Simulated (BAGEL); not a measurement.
**HF/6-31G(d) (density fitting with qzvpp-jkfit, spherical functions) run of [B2N2H7]− (SMILES BN[BH2-]N)**

What is the vertical singlet–triplet gap of [B2N2H7]− at HF/6-31G* (density fitting with qzvpp-jkfit, spherical functions)? 

Program for the calculation: BAGEL 1.2.2.

5 further runs of the same task are left out: 3 that didn't finish, 2 set aside as unsound or not needed.

**1. The structure to begin with**

[B2N2H7]− has 11 atoms, charge -1, and is taken as a singlet. SMILES: `BN[BH2-]N`. Geometry: relaxed at GFN2-xTB. This is one conformer, not always the lowest.

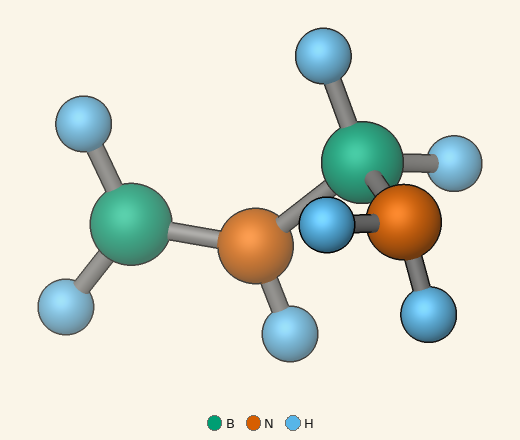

The structure, seen from a chosen angle (boron teal, nitrogen orange, hydrogen blue).

**2. The energy at HF/6-31G(d) (density fitting with qzvpp-jkfit, spherical functions)**

Input file input.json:

```json
{ "bagel": [

{
  "title": "molecule",
  "basis": "6-31gs.json",
  "df_basis": "qzvpp-jkfit",
  "angstrom": "true",
  "geometry": [
    { "atom": "B", "xyz": [      -0.979710,       1.555220,       0.061050 ] },
    { "atom": "N", "xyz": [       0.087510,       0.714510,       0.146320 ] },
    { "atom": "B", "xyz": [       0.241140,      -0.786240,       0.571090 ] },
    { "atom": "N", "xyz": [       0.712460,      -1.626900,      -0.650440 ] },
    { "atom": "H", "xyz": [      -0.845360,       2.681550,      -0.343300 ] },
    { "atom": "H", "xyz": [      -2.066230,       1.205010,       0.380920 ] },
    { "atom": "H", "xyz": [       0.987330,       1.078890,      -0.143850 ] },
    { "atom": "H", "xyz": [       1.107770,      -0.842480,       1.436810 ] },
    { "atom": "H", "xyz": [      -0.819360,      -1.212750,       0.965910 ] },
    { "atom": "H", "xyz": [       1.559760,      -1.215120,      -1.037700 ] },
    { "atom": "H", "xyz": [       0.014680,      -1.551690,      -1.386810 ] }
  ]
},

{ "title": "hf", "charge": -1 },

{ "title": "print", "file": "orbitals.molden", "orbitals": "true" }

]}
```

The basis set 6-31G* is read from a file made from the Basis Set Exchange's data (not shown).

The run is started by

```bash
BAGEL_NUM_THREADS=1 BAGEL input.json > input.out
```

Output:

```text
* using 1 threads per process

  ===============================================================
  ===============================================================

  *** Geometry ***

  { "atom" : "B", "xyz" : [     -1.851384,      2.938940,      0.115368 ] },
  { "atom" : "N", "xyz" : [      0.165370,      1.350228,      0.276505 ] },
  { "atom" : "B", "xyz" : [      0.455689,     -1.485778,      1.079204 ] },
  { "atom" : "N", "xyz" : [      1.346354,     -3.074395,     -1.229153 ] },
  { "atom" : "H", "xyz" : [     -1.597499,      5.067395,     -0.648743 ] },
  { "atom" : "H", "xyz" : [     -3.904609,      2.277139,      0.719834 ] },
  { "atom" : "H", "xyz" : [      1.865783,      2.038807,     -0.271837 ] },
  { "atom" : "H", "xyz" : [      2.093382,     -1.592056,      2.715177 ] },
  { "atom" : "H", "xyz" : [     -1.548366,     -2.291765,      1.825305 ] },
  { "atom" : "H", "xyz" : [      2.947519,     -2.296244,     -1.960969 ] },
  { "atom" : "H", "xyz" : [      0.027741,     -2.932269,     -2.620691 ] },

  Number of auxiliary basis functions:      430

  Since a DF basis is specified, we compute 2- and 3-index integrals:
    o Being stored without compression. Storage requirement is 0.017 GB

  Number of basis functions:       70
  Number of electrons      :       31

    * METHOD: MOLECULE                             0.16

  *** RHF ***

  === Nuclear Repulsion ===
   106.3079031324

      * DIIS with orbital gradients will be used.

  === RHF iteration (6-31gs.json) ===
      0       -162.05207560          0.03020197           0.03
      1       -162.27983238          0.01772512           0.03
      2       -162.38350047          0.00229752           0.03
      3       -162.38569266          0.00072284           0.03
      4       -162.38588054          0.00015405           0.04
      5       -162.38589379          0.00005282           0.03
      6       -162.38589590          0.00001999           0.03
      7       -162.38589635          0.00000449           0.03
      8       -162.38589637          0.00000120           0.03
      9       -162.38589637          0.00000053           0.04
     10       -162.38589637          0.00000014           0.03
     11       -162.38589637          0.00000004           0.04
     12       -162.38589637          0.00000001           0.03
     13       -162.38589637          0.00000000           0.03
    * SCF iteration converged.

    * Permanent dipole moment:
           (   -0.435290,    -0.902348,     1.048444) a.u.

    * METHOD: HF                                   0.59

    * METHOD: PRINT                                0.01

  ===============================================================
```

Run time: 0.93 s. Hardware: 1 thread of Arm Neoverse V2, shared host; peak memory 0.089 GiB.

**3. The triplet**

Input file job.json:

```json
{ "bagel": [

{
  "title": "molecule",
  "basis": "6-31gs.json",
  "df_basis": "qzvpp-jkfit",
  "angstrom": "true",
  "geometry": [
    { "atom": "B", "xyz": [   -0.979710,    1.555220,    0.061050 ] },
    { "atom": "N", "xyz": [    0.087510,    0.714510,    0.146320 ] },
    { "atom": "B", "xyz": [    0.241140,   -0.786240,    0.571090 ] },
    { "atom": "N", "xyz": [    0.712460,   -1.626900,   -0.650440 ] },
    { "atom": "H", "xyz": [   -0.845360,    2.681550,   -0.343300 ] },
    { "atom": "H", "xyz": [   -2.066230,    1.205010,    0.380920 ] },
    { "atom": "H", "xyz": [    0.987330,    1.078890,   -0.143850 ] },
    { "atom": "H", "xyz": [    1.107770,   -0.842480,    1.436810 ] },
    { "atom": "H", "xyz": [   -0.819360,   -1.212750,    0.965910 ] },
    { "atom": "H", "xyz": [    1.559760,   -1.215120,   -1.037700 ] },
    { "atom": "H", "xyz": [    0.014680,   -1.551690,   -1.386810 ] }
  ]
},
{ "title": "uhf", "charge": -1, "nopen": 2 },
{ "title": "print", "file": "orbitals.molden", "orbitals": "true" }

]}
```

The basis set 6-31G* is read from a file made from the Basis Set Exchange's data (not shown).

The run is started by

```bash
BAGEL_NUM_THREADS=1 BAGEL job.json > job.out
```

Output:

```text
* using 1 threads per process

  ===============================================================
  ===============================================================

  *** Geometry ***

  { "atom" : "B", "xyz" : [     -1.851384,      2.938940,      0.115368 ] },
  { "atom" : "N", "xyz" : [      0.165370,      1.350228,      0.276505 ] },
  { "atom" : "B", "xyz" : [      0.455689,     -1.485778,      1.079204 ] },
  { "atom" : "N", "xyz" : [      1.346354,     -3.074395,     -1.229153 ] },
  { "atom" : "H", "xyz" : [     -1.597499,      5.067395,     -0.648743 ] },
  { "atom" : "H", "xyz" : [     -3.904609,      2.277139,      0.719834 ] },
  { "atom" : "H", "xyz" : [      1.865783,      2.038807,     -0.271837 ] },
  { "atom" : "H", "xyz" : [      2.093382,     -1.592056,      2.715177 ] },
  { "atom" : "H", "xyz" : [     -1.548366,     -2.291765,      1.825305 ] },
  { "atom" : "H", "xyz" : [      2.947519,     -2.296244,     -1.960969 ] },
  { "atom" : "H", "xyz" : [      0.027741,     -2.932269,     -2.620691 ] },

  Number of auxiliary basis functions:      430

  Since a DF basis is specified, we compute 2- and 3-index integrals:
    o Being stored without compression. Storage requirement is 0.017 GB

  Number of basis functions:       70
  Number of electrons      :       31

    * METHOD: MOLECULE                             0.15

  *** Open-shell HF ***

  === Nuclear Repulsion ===
   106.3079031324

      * DIIS with orbital gradients will be used.

  === UHF iteration (6-31gs.json) ===
      0       -161.72661181          0.06119558           0.07
      1       -161.99086129          0.04372973           0.07
      2       -162.10270322          0.02722967           0.07
      3       -162.18561659          0.00637698           0.07
      4       -162.20463323          0.00448988           0.07
      5       -162.21831548          0.00213112           0.07
      6       -162.22164668          0.00084555           0.07
      7       -162.22203529          0.00058700           0.07
      8       -162.22226986          0.00047139           0.07
      9       -162.22246317          0.00022588           0.07
     10       -162.22249235          0.00008495           0.07
     11       -162.22250011          0.00004234           0.07
     12       -162.22250219          0.00002105           0.07
     13       -162.22250264          0.00001151           0.07
     14       -162.22250276          0.00000572           0.07
     15       -162.22250279          0.00000288           0.07
     16       -162.22250279          0.00000191           0.07
     17       -162.22250280          0.00000133           0.07
     18       -162.22250280          0.00000093           0.07
     19       -162.22250280          0.00000059           0.07
     20       -162.22250280          0.00000033           0.07
     21       -162.22250280          0.00000022           0.07
     22       -162.22250280          0.00000013           0.07
     23       -162.22250280          0.00000007           0.07
     24       -162.22250280          0.00000005           0.07
     25       -162.22250280          0.00000003           0.07
     26       -162.22250280          0.00000002           0.07
     27       -162.22250280          0.00000001           0.07
     28       -162.22250280          0.00000001           0.07
    * SCF iteration converged.

    * S^2 (UHF) is 2.0224

    * Permanent dipole moment:
           (   -1.636896,     0.264235,     0.955751) a.u.

    * METHOD: UHF                                  2.07

    * METHOD: PRINT                                0.01

  ===============================================================
```

It took 2.4 s on 1 thread of Arm Neoverse V2, shared host; peak memory 0.089 GiB.

**4. What came out**

Level: HF/6-31G* (density fitting with qzvpp-jkfit, spherical functions).

| quantity | value |
| --- | --- |
| singlet: total energy | -162.38590 Eh |
| singlet: HOMO energy | -4.38 eV |
| singlet: LUMO energy | 9.70 eV |
| singlet: HOMO–LUMO gap (to an unbound level, set by the basis) | 14.07 eV |
| triplet: total energy | -162.22250 Eh |
| triplet: ⟨S²⟩ | 2.022 |
| vertical energy of the triplet above the singlet | 4.446 eV |

At this shape the triplet lies 4.45 eV (429 kJ/mol) above the singlet. For an anion a state so high probably lies above electron detachment.
